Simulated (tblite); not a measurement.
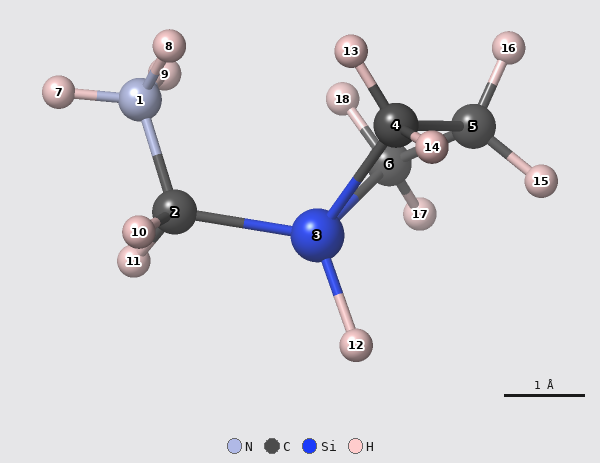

*The starting structure (ball-and-stick view, seen at a tilt; atoms are numbered from 1 in the order of the input).*

Bond lengths as drawn: C–C 1.55 to 1.57 Å, C–H 1.09 to 1.10 Å, C–N 1.50 Å, C–Si 1.81 to 1.90 Å, H–N 1.02 to 1.03 Å and H–Si 1.48 Å.

## Geometry relaxation of C4H12NSi (charge +1)

C4H12NSi, charge +1, SMILES [NH3+]C[SiH]1CCC1, computed with GFN2-xTB geometry optimisation, gas phase (tblite 0.8.0).

Input
```
{"job": {"xc": "GFN2-xTB", "basis": "xTB", "kind": "relax"}, "charge": 1, "multiplicity": 1}
N      1.894300     0.503900     0.876400
C      1.480100    -0.883000     0.487800
Si    -0.146300    -1.031300    -0.296800
C     -0.483400     0.340400    -1.569600
C     -1.895800     0.509900    -0.909000
C     -1.472700     0.050100     0.511600
H      2.816700     0.515200     1.315800
H      1.948400     1.141000     0.067400
H      1.240000     0.930500     1.554100
H      2.278100    -1.250500    -0.154300
H      1.527100    -1.466600     1.424300
H     -0.609000    -2.383900    -0.695900
H      0.160600     1.208500    -1.441700
H     -0.488500     0.022600    -2.611400
H     -2.673600    -0.115500    -1.369000
H     -2.281700     1.539400    -0.947000
H     -2.240500    -0.474300     1.079100
H     -1.062700     0.850100     1.133700
```

The first line tells a small driver script what to run in tblite; the rest is the geometry in Å.

Hardware: 1 CPU thread, shared host.

Launched with:
```bash
OMP_NUM_THREADS=1 python <driver script> task.json out
```

What the program printed
```
step      E/eV     max force
  0    -512.72351    3.572
  1    -512.93004    0.679
  2    -512.96739    0.492
  3    -513.01792    0.538
  4    -513.03917    0.433
  5    -513.06031    0.303
  6    -513.07418    0.293
  7    -513.08718    0.305
  8    -513.09844    0.257
  9    -513.10778    0.203
 10    -513.11361    0.175
 11    -513.11754    0.196
 12    -513.12101    0.200
 13    -513.12488    0.193
 14    -513.12869    0.143
 15    -513.13165    0.159
 16    -513.13375    0.163
 17    -513.13541    0.144
 18    -513.13698    0.129
 19    -513.13850    0.094
 20    -513.13987    0.119
 21    -513.14133    0.122
 22    -513.14314    0.108
 23    -513.14519    0.108
 24    -513.14717    0.102
 25    -513.14904    0.104
 26    -513.15109    0.108
 27    -513.15381    0.145
 28    -513.15778    0.154
 29    -513.16343    0.198
 30    -513.16958    0.203
 31    -513.17327    0.176
 32    -513.17499    0.127
 33    -513.17728    0.111
 34    -513.17844    0.084
 35    -513.17974    0.072
 36    -513.18020    0.060
 37    -513.18070    0.049
 38    -513.18103    0.051
 39    -513.18154    0.062
 40    -513.18215    0.072
 41    -513.18303    0.090
 42    -513.18441    0.101
 43    -513.18705    0.126
 44    -513.19171    0.187
 45    -513.19678    0.195
 46    -513.18965    0.556
 47    -513.20206    0.153
 48    -513.20378    0.100
 49    -513.20589    0.148
 50    -513.21041    0.244
 51    -513.21450    0.250
 52    -513.21982    0.139
 53    -513.22259    0.086
 54    -513.22360    0.069
 55    -513.22391    0.068
 56    -513.22438    0.051
 57    -513.22511    0.035
 58    -513.22552    0.033
 59    -513.22576    0.032
 60    -513.22593    0.039
 61    -513.22611    0.053
 62    -513.22639    0.057
 63    -513.22667    0.059
 64    -513.22694    0.043
 65    -513.22721    0.038
 66    -513.22749    0.034
 67    -513.22773    0.038
 68    -513.22790    0.036
 69    -513.22801    0.024
 70    -513.22809    0.016
 71    -513.22814    0.013
 72    -513.22817    0.014
 73    -513.22820    0.014
 74    -513.22822    0.013
 75    -513.22825    0.012
 76    -513.22827    0.011
 77    -513.22830    0.010
 78    -513.22832    0.009
 79    -513.22834    0.011
 80    -513.22836    0.010
 81    -513.22837    0.007
 82    -513.22838    0.005
 83    -513.22838    0.004
 84    -513.22838    0.004
 85    -513.22838    0.003
```

Trajectory as extended XYZ (Å, eV, eV/Å), 12 frames, from step=0 to step=85
```
18
Properties=species:S:1:pos:R:3:forces:R:3 step=0 energy=-512.72351
N     1.8943    0.5039    0.8764   -0.2340   0.4460   0.0540
C     1.4801   -0.8830    0.4878    3.0330   0.0320   1.8860
Si   -0.1463   -1.0313   -0.2968   -2.6390  -0.5680  -1.4350
C    -0.4834    0.3404   -1.5696   -0.5570  -0.7530  -0.1860
C    -1.8958    0.5099   -0.9090    0.4940   0.9260   0.0600
C    -1.4727    0.0501    0.5116   -0.4680  -0.5960   0.0550
H     2.8167    0.5152    1.3158    0.2400  -0.1530   0.0980
H     1.9484    1.1410    0.0674   -0.1780  -0.2000  -0.1150
H     1.2400    0.9305    1.5541   -0.0990  -0.2250  -0.1810
H     2.2781   -1.2505   -0.1543   -0.0370  -0.1790  -0.0040
H     1.5271   -1.4666    1.4243   -0.0020   0.0750  -0.4590
H    -0.6090   -2.3839   -0.6959    0.4380   0.4170   0.2570
H     0.1606    1.2085   -1.4417   -0.3030   0.1970  -0.2320
H    -0.4885    0.0226   -2.6114   -0.0790   0.4010   0.0640
H    -2.6736   -0.1155   -1.3690    0.5940   0.0080   0.2940
H    -2.2817    1.5394   -0.9470    0.2120  -0.2570   0.0500
H    -2.2405   -0.4743    1.0791   -0.0480   0.3110  -0.0330
H    -1.0627    0.8501    1.1337   -0.3680   0.1180  -0.1730
18
Properties=species:S:1:pos:R:3:forces:R:3 step=7 energy=-513.08718
N     1.9180    0.5071    0.8911    0.0020   0.0080   0.0040
C     1.5603   -0.8956    0.5297    0.1440   0.0400   0.1010
Si   -0.1754   -1.0546   -0.3121   -0.2310  -0.0490  -0.1380
C    -0.5132    0.3182   -1.5925   -0.0360   0.0960   0.0130
C    -1.8734    0.5552   -0.8950   -0.0070  -0.0660  -0.0790
C    -1.5114    0.0286    0.5114   -0.0040   0.0940  -0.0030
H     2.8481    0.5481    1.3374   -0.1810   0.0530  -0.0810
H     1.9173    1.0972    0.0474    0.0250  -0.0730   0.0000
H     1.2134    0.8937    1.5350    0.0290  -0.0790  -0.0060
H     2.3270   -1.2779   -0.1326    0.1010  -0.0690  -0.0400
H     1.5803   -1.4886    1.4357    0.0500  -0.0950   0.0820
H    -0.5445   -2.4241   -0.6733    0.2230   0.1650   0.1260
H     0.1027    1.2121   -1.4912    0.0960   0.0300  -0.0330
H    -0.5519    0.0898   -2.6557   -0.1330  -0.0330   0.1480
H    -2.6060   -0.1103   -1.3363   -0.1990   0.1080  -0.0720
H    -2.2460    1.5804   -0.9333    0.0820  -0.1650   0.0290
H    -2.3221   -0.4266    1.0755    0.0250   0.0290  -0.1720
H    -1.1319    0.8536    1.1143    0.0140   0.0060   0.1220
18
Properties=species:S:1:pos:R:3:forces:R:3 step=15 energy=-513.13165
N     1.9125    0.4947    0.8875    0.0280  -0.0660   0.0030
C     1.5915   -0.9204    0.5435   -0.0200   0.0510  -0.0010
Si   -0.1584   -1.0316   -0.3029   -0.1350  -0.0620  -0.0560
C    -0.5278    0.3289   -1.5958    0.0040  -0.0020  -0.0150
C    -1.8799    0.5776   -0.8965    0.0010   0.0240  -0.0170
C    -1.5225    0.0407    0.5039   -0.0090  -0.0110   0.0180
H     2.8352    0.5812    1.3350   -0.0500   0.0280  -0.0140
H     1.9018    1.0579    0.0248   -0.0260  -0.0200   0.1050
H     1.1900    0.8547    1.5281    0.0730   0.0020  -0.0880
H     2.3624   -1.3044   -0.1200   -0.0150   0.0350   0.0240
H     1.6189   -1.5189    1.4511    0.0000   0.0500  -0.0280
H    -0.4297   -2.4240   -0.6215    0.0390   0.0150   0.0190
H     0.1056    1.2155   -1.5285   -0.0010   0.0150  -0.0630
H    -0.6134    0.0751   -2.6466    0.0410  -0.0490   0.0090
H    -2.6479   -0.0451   -1.3473   -0.0040  -0.0020   0.0050
H    -2.2338    1.6046   -0.9237    0.0870   0.0560   0.0500
H    -2.3516   -0.4290    1.0210    0.0330  -0.0590   0.0190
H    -1.1616    0.8487    1.1435   -0.0450  -0.0030   0.0300
18
Properties=species:S:1:pos:R:3:forces:R:3 step=23 energy=-513.14519
N     1.9094    0.4966    0.8856    0.0000  -0.0280   0.0010
C     1.5856   -0.9176    0.5400    0.0420   0.0910   0.0390
Si   -0.1645   -1.0320   -0.3048   -0.0040  -0.0510  -0.0010
C    -0.5310    0.3241   -1.6038    0.0290  -0.0680   0.0020
C    -1.8743    0.6012   -0.8906    0.0430   0.0130   0.0070
C    -1.5325    0.0338    0.5053    0.0460  -0.0730   0.0150
H     2.8313    0.5905    1.3358   -0.0840   0.0020  -0.0460
H     1.8916    1.0603    0.0241    0.0100  -0.0140   0.0770
H     1.1837    0.8563    1.5212    0.0600   0.0030  -0.0440
H     2.3572   -1.3006   -0.1233   -0.0190   0.0240   0.0330
H     1.6118   -1.5135    1.4491    0.0110   0.0320  -0.0340
H    -0.3738   -2.4442   -0.5988   -0.0330   0.0940  -0.0020
H     0.1077    1.2105   -1.5890   -0.0020  -0.0570   0.0130
H    -0.6168    0.0240   -2.6429   -0.0770   0.0050   0.0010
H    -2.6693    0.0174   -1.3474    0.0120   0.0530   0.0060
H    -2.1718    1.6462   -0.8886   -0.0030   0.0130   0.0030
H    -2.3485   -0.4769    1.0059   -0.0440   0.0150  -0.0590
H    -1.2046    0.8300    1.1778    0.0130  -0.0540  -0.0120
18
Properties=species:S:1:pos:R:3:forces:R:3 step=30 energy=-513.16958
N     1.8947    0.5345    0.8847   -0.0080   0.0530  -0.0040
C     1.5775   -0.8772    0.5419    0.0920   0.0250   0.0470
Si   -0.1606   -1.0548   -0.3049    0.0510  -0.0730   0.0160
C    -0.5408    0.2535   -1.6354   -0.0850   0.0960  -0.0140
C    -1.8085    0.6703   -0.8514   -0.1460   0.0940  -0.0350
C    -1.5554   -0.0379    0.5017   -0.0510   0.0660  -0.0150
H     2.8164    0.6252    1.3313   -0.0210   0.0220   0.0120
H     1.8798    1.1049    0.0309    0.0040   0.0050  -0.0480
H     1.1727    0.9009    1.5167   -0.0080  -0.0020   0.0380
H     2.3540   -1.2556   -0.1162    0.0270  -0.0020  -0.0070
H     1.6104   -1.4689    1.4518    0.0150  -0.0060   0.0260
H    -0.2939   -2.4697   -0.5658   -0.0780  -0.1780  -0.0580
H     0.1440    1.0936   -1.7565    0.0590  -0.0730  -0.0110
H    -0.7571   -0.1181   -2.6339    0.0280   0.0290   0.0630
H    -2.7015    0.2785   -1.3311    0.0240  -0.0030   0.0260
H    -1.9300    1.7478   -0.7596    0.0170  -0.0180  -0.0050
H    -2.4151   -0.5958    0.8648    0.0580   0.0410  -0.0260
H    -1.2955    0.6751    1.2864    0.0240  -0.0750  -0.0050
18
Properties=species:S:1:pos:R:3:forces:R:3 step=38 energy=-513.18103
N     1.8846    0.5613    0.8832   -0.0220  -0.0060  -0.0100
C     1.5799   -0.8588    0.5457    0.0200   0.0170   0.0120
Si   -0.1643   -1.0900   -0.3126    0.0120   0.0060   0.0160
C    -0.5551    0.2254   -1.6418   -0.0010   0.0180  -0.0150
C    -1.7826    0.7109   -0.8327    0.0070   0.0020   0.0090
C    -1.5655   -0.0666    0.4885   -0.0030   0.0070   0.0130
H     2.8051    0.6575    1.3331   -0.0390   0.0050  -0.0220
H     1.8729    1.1286    0.0262   -0.0340  -0.0120   0.0020
H     1.1655    0.9257    1.5208   -0.0250  -0.0090  -0.0310
H     2.3665   -1.2285   -0.1071   -0.0090  -0.0020  -0.0020
H     1.6237   -1.4419    1.4620   -0.0090  -0.0020  -0.0070
H    -0.2949   -2.5134   -0.5712   -0.0030  -0.0140  -0.0020
H     0.1730    1.0152   -1.8240    0.0120   0.0150   0.0220
H    -0.8256   -0.1648   -2.6174    0.0080  -0.0080  -0.0200
H    -2.7075    0.4033   -1.3128    0.0290   0.0100   0.0110
H    -1.8219    1.7907   -0.7032    0.0370  -0.0330   0.0130
H    -2.4414   -0.6318    0.7906   -0.0030  -0.0080   0.0120
H    -1.3211    0.5835    1.3280    0.0220   0.0140   0.0000
18
Properties=species:S:1:pos:R:3:forces:R:3 step=46 energy=-513.18965
N     1.7203    0.6099    0.8145   -0.0210   0.0170  -0.0250
C     1.5683   -0.8466    0.5434   -0.0920  -0.0370  -0.0640
Si   -0.1570   -1.2026   -0.3279   -0.0550   0.0980  -0.0170
C    -0.5303    0.1460   -1.6435    0.0110   0.1400  -0.0120
C    -1.6280    0.7895   -0.7480   -0.0380   0.1670  -0.0130
C    -1.5327   -0.1466    0.4895   -0.0880   0.1490   0.0420
H     2.6169    0.8335    1.2643   -0.0230  -0.0050   0.0210
H     1.6505    1.1299   -0.0688    0.0160  -0.0210  -0.0810
H     0.9465    0.9305    1.4099   -0.0130  -0.0480   0.0630
H     2.3956   -1.1715   -0.0830   -0.0190   0.0270  -0.0200
H     1.6524   -1.3888    1.4825   -0.0380   0.0400  -0.0030
H    -0.2795   -2.6315   -0.5679    0.0470   0.0640   0.0180
H     0.2584    0.8615   -1.8997   -0.0850  -0.1590  -0.0760
H    -0.9140   -0.2438   -2.5874    0.0220   0.1230   0.1700
H    -2.6264    0.7883   -1.2137    0.5100  -0.0740   0.2090
H    -1.3852    1.8347   -0.4877   -0.1670  -0.4310  -0.1600
H    -2.4571   -0.6948    0.6728    0.1240   0.1330  -0.0010
H    -1.3077    0.4086    1.4063   -0.0910  -0.1800  -0.0520
18
Properties=species:S:1:pos:R:3:forces:R:3 step=54 energy=-513.22360
N     1.6133    0.6267    0.7628   -0.0100  -0.0020   0.0060
C     1.5427   -0.8406    0.5276   -0.0110  -0.0130   0.0060
Si   -0.1637   -1.2454   -0.3346    0.0030  -0.0170  -0.0240
C    -0.4870    0.1322   -1.6274    0.0120  -0.0160   0.0150
C    -1.5167    0.8179   -0.6925    0.0210  -0.0130   0.0100
C    -1.4988   -0.1625    0.5096    0.0210  -0.0070   0.0030
H     2.4841    0.9195    1.2199    0.0520  -0.0090  -0.0050
H     1.5190    1.1078   -0.1420   -0.0020   0.0130   0.0200
H     0.8157    0.9028    1.3509   -0.0210   0.0110  -0.0220
H     2.3897   -1.1410   -0.0836   -0.0170   0.0200  -0.0280
H     1.6406   -1.3526    1.4809   -0.0190  -0.0020   0.0190
H    -0.2807   -2.6688   -0.5739    0.0280  -0.0310   0.0000
H     0.3344    0.7787   -1.9407   -0.0150   0.0060   0.0110
H    -0.9449   -0.2173   -2.5479   -0.0160  -0.0190   0.0270
H    -2.4979    0.8775   -1.1512   -0.0270  -0.0090   0.0000
H    -1.2253    1.8302   -0.4206    0.0000   0.0260   0.0350
H    -2.4521   -0.6645    0.6478   -0.0020   0.0230  -0.0650
H    -1.2812    0.3058    1.4703    0.0050   0.0380  -0.0080
18
Properties=species:S:1:pos:R:3:forces:R:3 step=61 energy=-513.22611
N     1.6007    0.6321    0.7591    0.0050  -0.0010  -0.0010
C     1.5362   -0.8365    0.5275    0.0030   0.0100   0.0000
Si   -0.1632   -1.2571   -0.3360   -0.0110   0.0070  -0.0090
C    -0.4846    0.1252   -1.6248   -0.0110   0.0000  -0.0080
C    -1.4954    0.8273   -0.6806   -0.0080   0.0020  -0.0090
C    -1.4938   -0.1677    0.5089   -0.0260   0.0070  -0.0020
H     2.4749    0.9257    1.2121   -0.0260  -0.0060   0.0010
H     1.5045    1.1125   -0.1458    0.0050  -0.0010   0.0070
H     0.7975    0.9066    1.3410    0.0230   0.0100   0.0050
H     2.3819   -1.1295   -0.0889    0.0010  -0.0080   0.0100
H     1.6344   -1.3453    1.4829    0.0120   0.0020  -0.0100
H    -0.2611   -2.6839   -0.5715    0.0130   0.0050   0.0020
H     0.3382    0.7592   -1.9592   -0.0200  -0.0050   0.0080
H    -0.9662   -0.2292   -2.5318    0.0040   0.0080   0.0150
H    -2.4791    0.9058   -1.1356    0.0340   0.0200   0.0200
H    -1.1884    1.8340   -0.3955    0.0040  -0.0510  -0.0150
H    -2.4557   -0.6607    0.6145    0.0050   0.0010   0.0060
H    -1.2897    0.2876    1.4793   -0.0070  -0.0020  -0.0190
18
Properties=species:S:1:pos:R:3:forces:R:3 step=69 energy=-513.22801
N     1.5933    0.6432    0.7575    0.0110   0.0040   0.0040
C     1.5298   -0.8259    0.5263    0.0070   0.0120   0.0070
Si   -0.1654   -1.2654   -0.3373   -0.0120  -0.0020   0.0210
C    -0.4957    0.1102   -1.6289    0.0030  -0.0100  -0.0090
C    -1.4731    0.8347   -0.6685    0.0080   0.0040  -0.0090
C    -1.5059   -0.1816    0.5020   -0.0020   0.0080  -0.0070
H     2.4677    0.9316    1.2124   -0.0020   0.0090  -0.0060
H     1.5002    1.1256   -0.1462    0.0050  -0.0080   0.0010
H     0.7948    0.9251    1.3419    0.0020  -0.0220  -0.0040
H     2.3759   -1.1180   -0.0903    0.0000   0.0060   0.0060
H     1.6346   -1.3324    1.4822   -0.0040  -0.0030  -0.0020
H    -0.2264   -2.6953   -0.5661   -0.0080   0.0040   0.0000
H     0.3268    0.7269   -1.9923   -0.0070   0.0110   0.0000
H    -1.0059   -0.2496   -2.5171   -0.0090   0.0010  -0.0040
H    -2.4531    0.9757   -1.1146    0.0070  -0.0010   0.0060
H    -1.1127    1.8172   -0.3654   -0.0050  -0.0040   0.0080
H    -2.4736   -0.6694    0.5752    0.0150  -0.0020  -0.0020
H    -1.3201    0.2537    1.4847   -0.0080  -0.0070  -0.0100
18
Properties=species:S:1:pos:R:3:forces:R:3 step=77 energy=-513.22830
N     1.5932    0.6451    0.7573    0.0000  -0.0010   0.0020
C     1.5310   -0.8239    0.5276    0.0080   0.0020   0.0000
Si   -0.1644   -1.2660   -0.3362   -0.0050   0.0000   0.0050
C    -0.4983    0.1070   -1.6307    0.0040   0.0010  -0.0010
C    -1.4676    0.8370   -0.6662    0.0000  -0.0050  -0.0020
C    -1.5075   -0.1835    0.5000    0.0020   0.0000   0.0000
H     2.4663    0.9395    1.2115   -0.0030  -0.0070  -0.0010
H     1.5000    1.1252   -0.1476   -0.0070  -0.0010   0.0070
H     0.7931    0.9212    1.3417    0.0010   0.0060  -0.0060
H     2.3775   -1.1152   -0.0884    0.0060  -0.0050   0.0000
H     1.6350   -1.3307    1.4833    0.0000   0.0020  -0.0010
H    -0.2242   -2.6963   -0.5635   -0.0050   0.0060   0.0010
H     0.3216    0.7226   -2.0011    0.0010   0.0030  -0.0040
H    -1.0163   -0.2538   -2.5143   -0.0010  -0.0010   0.0060
H    -2.4467    0.9898   -1.1098   -0.0030   0.0030   0.0030
H    -1.0970    1.8138   -0.3574   -0.0030   0.0010  -0.0020
H    -2.4748   -0.6732    0.5639    0.0080   0.0000  -0.0020
H    -1.3297    0.2477    1.4857   -0.0040  -0.0050  -0.0040
18
Properties=species:S:1:pos:R:3:forces:R:3 step=85 energy=-513.22838
N     1.5941    0.6455    0.7577    0.0000   0.0000   0.0000
C     1.5330   -0.8234    0.5277    0.0010   0.0010   0.0010
Si   -0.1627   -1.2647   -0.3357   -0.0030   0.0000  -0.0010
C    -0.4990    0.1068   -1.6312    0.0000   0.0000   0.0000
C    -1.4665    0.8378   -0.6658    0.0000  -0.0010   0.0010
C    -1.5076   -0.1842    0.4989    0.0000  -0.0010   0.0010
H     2.4671    0.9395    1.2120   -0.0010  -0.0020  -0.0010
H     1.4998    1.1262   -0.1467    0.0000  -0.0010   0.0010
H     0.7940    0.9222    1.3417    0.0000   0.0000  -0.0010
H     2.3802   -1.1155   -0.0871    0.0000   0.0020   0.0010
H     1.6357   -1.3300    1.4837    0.0020   0.0000   0.0000
H    -0.2270   -2.6948   -0.5618    0.0000   0.0010   0.0010
H     0.3189    0.7220   -2.0069   -0.0010   0.0010   0.0000
H    -1.0205   -0.2574   -2.5113    0.0000   0.0000   0.0000
H    -2.4456    0.9945   -1.1078    0.0000   0.0000  -0.0010
H    -1.0933    1.8133   -0.3556    0.0000   0.0010  -0.0010
H    -2.4736   -0.6769    0.5575    0.0010   0.0010   0.0000
H    -1.3356    0.2453    1.4861    0.0000  -0.0010  -0.0010
```

Summary

```csv
quantity,value
outcome,converged
total energy,−513.2284 eV
peak memory,0.18 GiB
```

The GFN2-xTB geometry optimisation behind this (18 atoms in its input) took 0.43 s of wall time on one thread of Arm Neoverse V2. The machine was shared with other jobs.
